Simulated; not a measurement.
```
Zr Hg S
1.0
     3.64454    0.00000    0.00000
     0.00000   13.78723    0.00000
     0.00000    0.00000    8.04435
Zr Hg S
4 4 12
Direct
  0.00000 0.74358 0.25000
  0.50000 0.24358 0.25000
  0.00000 0.25642 0.75000
  0.50000 0.75642 0.75000
  0.00000 0.00000 0.50000
  0.50000 0.50000 0.50000
  0.00000 0.00000 0.00000
  0.50000 0.50000 0.00000
  0.00000 0.09793 0.25000
  0.50000 0.59793 0.25000
  0.00000 0.90207 0.75000
  0.50000 0.40207 0.75000
  0.00000 0.66842 0.56644
  0.50000 0.16842 0.56644
  0.00000 0.33158 0.43356
  0.50000 0.83158 0.43356
  0.00000 0.66842 0.93356
  0.50000 0.16842 0.93356
  0.00000 0.33158 0.06644
  0.50000 0.83158 0.06644
```

Space group Cmcm; a cell that goes back to a database of computed crystals (as listed there, or changed since), not necessarily the ambient phase; started from the NaFeF3-63 prototype, which need not be the ambient phase.

Computed with an electronic-structure code, DFT, r2SCAN+rVV10, plane waves, PAW.

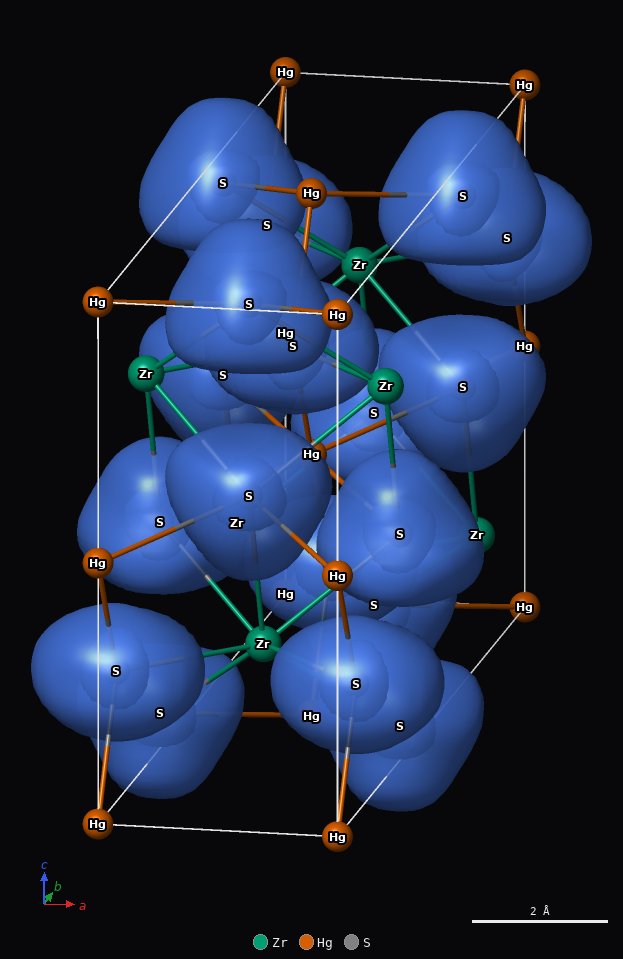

ZrHgS$_{3}$. Isosurface of the electron localisation function at 0.7 (blue), seen slightly off an axis. Core shells and regions of very low density are left out. Sticks mark near contacts.

In a PAW calculation such maps are meaningful between the atoms, not at the nuclei.

Q: What do the ELF domains correspond to?

A: The surface consists of twelve regions wrapped around S (the valence shell of each), counted in one cell of 20 atoms. Regions shared between cells count once.

Values along some short contacts:
Hg–S (2.42 Å): the ELF peaks at about 0.85 in the valence shell of S, 0.8 Å from its nucleus, and is about 0.40 at the midpoint. Zr–S (2.64 Å): the ELF peaks at about 0.90 in the valence shell of S, 0.9 Å from its nucleus, and is about 0.45 at the midpoint.

The r2SCAN+rVV10 single point behind this (10 atoms in its input) took 41 s (wall time) on 4 threads of Arm Neoverse V2, with a peak memory of 1.8 GiB. The command was `dft run input.yaml --threads 4 --pin off --max-ram 4608MiB --backend cpu --events-out ev --progress --plain --runs-dir out`. The host was shared, and the program was a development build.
